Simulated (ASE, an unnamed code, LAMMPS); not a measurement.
# Bare Al-Cu alloy nanowire along [110] (74 atoms): support functions against a reference, part 2 of 2

Aim: test how closely localised support functions follow the reference on bare Al-Cu alloy nanowire along [110] (74 atoms), and at what cost. A setting counts as converged where the r.m.s. difference of forces stays under 1 % of the r.m.s. force.

unnamed code; Kohn-Sham DFT, PBE, PAW (set soft_2), plane waves.

The cell: 37 Cu and 37 Al. The cell is under 6 Å thick along one periodic direction. The host structure and its lattice constant were typed by rule, without a check against the phase diagram. Beside vacuum, support functions can miss their usual error bounds without a warning.

So far. Step 3 (Plane-wave single point): Forces differ by site in this geometry: Cu atoms with 7 neighbours bear 0.55 eV/Å on average, against 0.31 eV/Å for those with 12. Within 0.4 eV of the Fermi level the largest share is Al p (54 % of the projected weight).

**4. Structure statistics**

Bonds and neighbours are counted at the geometry of the runs.

Normalised to the volume that the atoms fill. g(r), total and by pair (bins of 0.2 Å):

```tsv
r (Å)	total	Al-Al	Al-Cu	Cu-Cu
2.50	1.28	0.00	0.46	4.21
2.70	8.49	8.98	9.72	5.54
2.90	0.26	0.48	0.29	0.00
3.10	0.00	0.00	0.00	0.00
3.30	0.00	0.00	0.00	0.00
3.50	0.09	0.00	0.15	0.06
3.70	1.29	1.08	1.31	1.49
3.90	0.81	0.88	0.90	0.57
4.10	0.06	0.14	0.05	0.00
4.30	0.07	0.00	0.02	0.24
4.50	1.59	0.37	1.66	2.65
4.70	3.71	4.66	3.84	2.47
4.90	0.18	0.42	0.15	0.00
5.10	0.10	0.00	0.03	0.35
5.30	1.38	1.89	0.73	2.15
5.50	0.56	0.86	0.55	0.26
5.70	0.09	0.00	0.12	0.12
5.90	1.76	1.47	1.71	2.12
6.10	1.01	1.27	1.09	0.56
6.30	0.14	0.17	0.15	0.06
6.50	0.42	0.18	0.57	0.36
6.70	0.31	0.43	0.28	0.23
6.90	0.57	0.16	0.44	1.23
7.10	2.69	2.80	2.85	2.27
7.30	0.49	0.77	0.52	0.16
7.50	0.27	0.29	0.27	0.26
7.70	0.13	0.08	0.15	0.14
7.90	0.83	0.50	0.84	1.14
```

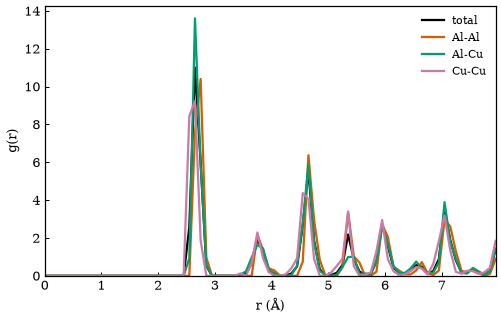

Pair distribution functions.

Neighbours by pair of elements; one cutoff, the widest of the pairs' first minima of g(r), serves all pairs of this metal:

```tsv
pair A-B	cutoff (Å)	bonds	mean length (Å)	spread (Å)	shortest (Å)	B about A	A about B
Al-Al	3.18	91	2.72	0.051	2.60	4.92	4.92
Al-Cu	3.18	196	2.68	0.053	2.56	5.30	5.30
Cu-Cu	3.18	87	2.62	0.056	2.50	4.70	4.70
```

How many atoms have how many bonded neighbours:

```tsv
element	mean	7	8	9	12
Al	10.2	6	3	8	20
Cu	10	6	5	8	18
```

Bond length by coordination (bonds to H left out):

```tsv
element	coordination	atoms	mean bond length (Å)
Al	7	6	2.69
Al	8	3	2.70
Al	9	8	2.71
Al	12	20	2.70
Cu	7	6	2.63
Cu	8	5	2.64
Cu	9	8	2.65
Cu	12	18	2.66
```

Counting bonds as in the table, 54 % of Al atoms have 12 and 49 % of Cu atoms have 12 bonded neighbours.

The surroundings of Cu34, picked at random, nearest first, numbered as they follow in the input and with coordinates relative to it.

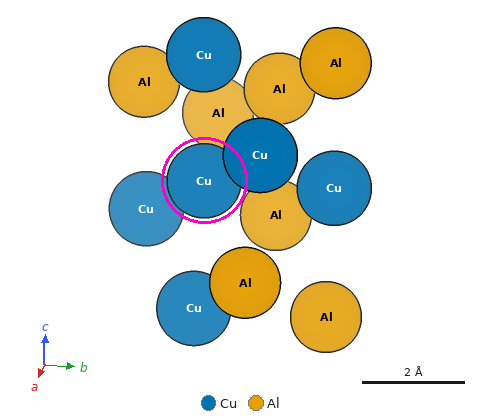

The atoms of the table, within 3.9 Å (arrows a, b, c point along x, y, z); some may hide others; the central atom is ringed.

```tsv
atom	x	y	z	distance (Å)	bonds	Fx	Fy	Fz (eV/Å)
Cu34	0.00	0.00	0.00	0.00	9	-0.17	-0.05	-0.07
Cu38	-0.03	2.58	0.05	2.58	12	-0.24	0.06	-0.29
Cu57	1.84	1.32	1.30	2.61	9	0.09	-0.16	0.07
Cu33	-1.81	-1.35	-1.34	2.62	7	-0.30	0.37	0.01
Al59	1.97	1.13	-1.35	2.64	9	-0.14	-0.44	-0.04
Cu32	0.02	-0.10	2.64	2.64	9	-0.12	0.28	0.09
Al37	-1.96	1.21	-1.31	2.65	12	0.13	-0.40	0.10
Al35	-1.96	1.18	1.34	2.65	12	0.10	0.71	-0.09
Cu32	0.02	-0.10	-2.68	2.68	9	-0.12	0.28	0.09
Al31	-1.80	-1.49	1.31	2.68	7	0.31	-0.10	0.02
Al36	0.00	2.52	-2.64	3.65	12	0.16	-0.09	-0.51
Al36	0.00	2.52	2.68	3.68	12	0.16	-0.09	-0.51
Al10	-3.93	-0.26	0.01	3.94	9	-0.10	-0.02	0.05
```

The column of bonds counts only the pairs Al-Al within 3.18 Å, Al-Cu within 3.18 Å, Cu-Cu within 3.18 Å; other neighbours, such as metal atoms beside each other in a compound, aren't counted, and periodic images can show an atom twice.

**5. Support functions medium**

With localised support functions most steps grow linearly with size, though the diagonalisation grows faster unless the density matrix is cut; this run measures error and cost at this size.

This step: Kohn-Sham DFT, PBE, PAW (set soft_2), localised support functions (medium) (unnamed code).

input.yaml reads:

```yaml
crystal:
  lattice:
    - [21.15, 0.0, 0.0]
    - [0.0, 26.18269, 0.0]
    - [0.0, 0.0, 5.31976]
  atoms:
    [... the 74 atom lines of step 3 ...]
kpoints:
  mp_grid: { grid: [1, 1, 4] }
hamiltonian:
  xc: pbe
scf:
  occupations: { method: fermi_dirac, width: 0.1 }
  eigensolver: { kind: { support_functions: { accuracy: medium } } }
  mixing: { beta: 0.2 }
  max_iter: 150
output:
  forces: true
```

Run with:

```
$ dft run input.yaml --threads 8 --pin off --max-ram 15872MiB --backend cpu --events-out ev --progress --plain --runs-dir out
```

Numbers of over 12 decimals in the logs are rounded to 6 here.

Output:

```text
Warning: scf.eigensolver.kind.support_functions: disabling space-group detection — the functions' gradient is summed over unrotated k-points, so no spatial operation reduces the k-mesh or symmetrises the density; time reversal is kept, so that k and −k are solved as one point where they differ and the mesh holds both, and exact exchange and, on two spinor components, a DFT+U term hold to it where the run has them: [...]
settings of this run that can trade accuracy for cost: scf.eigensolver.kind.support_functions [...]
[...]
Crystal: 74 atoms, lattice volume = 2945.891 Å³
Basis set: ecut = 420 eV, 57525 PW (Γ), exchange–correlation on 288×360×72 points (8 copies of the dense FFT grid, shifted against one another)
Bands: 489, of which v1, the nominal top of the filled ones, is band 407 counted from 1 (406 counted from 0)
Symmetry: 1 space group operations
k-points: 3 of 4 (time reversal used)
[...]
SCF iter   1: F=—  HF=-265036.598849 eV  |F-HF|=—  |Δ(HF+E_count)|=         —  Δρ=1.40e-1  dr2=5.46e2  ethr=1.00e-1
[...]
SCF iter  17: F=-265007.736936 eV  HF=-265007.736932 eV  |F-HF|=3.50e-6  |Δ(HF+E_count)|=   2.40e-6  Δρ=4.34e-6  dr2=1.23e-6  ethr=2.93e-10
SCF 1 converged in 17 iterations: F = -265007.757770 eV  dr2 = 1.23e-6
[...]
SCF converged after 17 iterations
Stability not checked: this state was not tested for a lower state beside it, because the mixer in use, unlike msr1, does not test its closes by its own steps (another_mixer; see scf.mixing.algorithm and scf.lower_state_search)
Free energy (F): -265007.757770 eV
[...]
Internal energy: -265006.819084 eV  (E = F + TS)
E sigma→0 (E₀):  -265007.288427 eV
Entropy (-TS):   -0.938686 eV (-12.685 meV/atom)
Fermi energy:    1.375923 eV
[...]
--- Forces (eV/Å), atoms counted from 1 ---
  atom   1  Cu     0.66152136     0.10263707     0.06628000
  atom   2  Cu     0.59526949     0.08857761    -0.09341987
  atom   3  Cu     0.54405368     0.03360446    -0.00371277
  atom   4  Cu     0.50560377     0.21186168    -0.00175384
  atom   5  Cu     0.44090363    -0.05709503     0.11271075
  atom   6  Al    -0.24755734    -0.09743982     0.05203635
  atom   7  Al    -0.05295965    -0.13576022    -0.05877419
  atom   8  Al    -0.06650278     0.20338502     0.06981879
  atom   9  Al    -0.17456503    -0.03550435    -0.06537011
  atom  10  Al    -0.10084248    -0.02206769     0.04661197
  atom  11  Cu     0.07046616    -0.39725613     0.02621852
  atom  12  Cu     0.02499587    -0.01312246     0.20183722
  atom  13  Al    -0.23932990    -0.08585508    -0.00063678
  atom  14  Cu     0.09899591     0.21590766    -0.20533912
[...]
atom  73  Al    -0.07874479     0.20984614     0.02215401
  atom  74  Al    -0.04682524     0.16786572    -0.02879262
  max |Σ_I F_I| component: 2.12e-3 eV/Å
--- Band table (eV) ---
[...]
guard bands above this table: 64 of the run's 489 bands (output.publish_guard_bands: true publishes all)
[...]
```

It took 41 s on 8 threads of AMD EPYC 9R45, shared host; peak memory 4.5 GiB.

The program notes that the band table was not solved further than the SCF left it and it switched symmetry off.

Keys that differ from the reference: support_functions.accuracy = "medium", scf.max_iter = 150 and scf.mixing.beta = 0.2.

Forces differ from the reference by 0.71 meV/Å r.m.s., 0.34 % of their size, within a tolerance of 1 %; the energy by -2.0 meV/atom.

**6. The ladder side by side**

Each row is set against the plane-wave reference (Kohn-Sham DFT, PBE, PAW (set soft_2), plane waves; r.m.s. force component 0.211 eV/Å). Energies are set beside the reference only for runs with its functional, potentials and electron count. Times are for 8 threads of AMD EPYC 9R45, shared host. The reference's time includes the DOS and grids, which some other runs skip.

```tsv
run	Δ force, r.m.s. (meV/Å)	share of r.m.s. force (%)	Δ energy (meV/atom)	cycles	time	host memory (GiB)
reference	-	-	-	12	67 s	7.8
support functions medium	0.708	0.336	-1.99	17	41 s	4.5
```

**7. Results**

```json
{
 "free energy per atom": "-3581.1839 eV/atom",
 "r.m.s. force component": "0.2106 eV/Å",
 "wall time of the 2 DFT runs": "1.8 min"
}
```

Against plane waves at 420 eV, the forces differ by 0.71 meV/Å (0.34 %) with support functions medium. Differences between support functions and plane waves include what basis error the plane-wave run still has.

31 levels are partly filled, by over 2 % (on the run's k-points), as in a metal. Forces differ by site in this geometry: Cu atoms with 7 neighbours bear 0.55 eV/Å on average, against 0.31 eV/Å for those with 12. Counting bonds as in the table, 54 % of Al atoms have 12 and 49 % of Cu atoms have 12 bonded neighbours.

Caveats: The geometry was minimised with a classical potential and isn't relaxed at this level: its force components are 0.21 eV/Å r.m.s.

[Logs are printed without paths, hosts, clocks, repeated set-up lines and the standing remarks that a program may print on its own settings, such as how far it seeks lower states.]

[Hosts, paths, dates, database ids (printed as entryN), source tags and the programs' standing remarks are cut or masked in the printed files.]
